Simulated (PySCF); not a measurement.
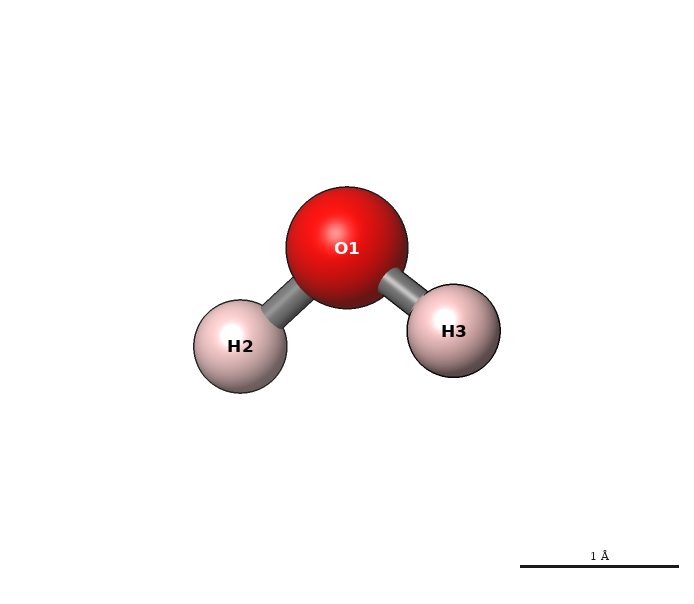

Orthographic view with a scale bar. Computed geometry: PBE0-D4/def2-TZVP optimisation. No frequency run is at hand to confirm it as a minimum.

Reconstruct the coordinates (Å) as seen: x to the right, y up, z towards the viewer, origin at the mean of the atomic positions.

```xyz
3
H2O
O    0.00   0.39  -0.06
H   -0.68  -0.24  -0.32
H    0.68  -0.14   0.37
```

Time and hardware: a run of the PBE0-D4/def2-TZVP relaxation behind this (3 atoms in its input) took 3 s of wall time on 4 threads of Arm Neoverse V1. The host was shared with other jobs.
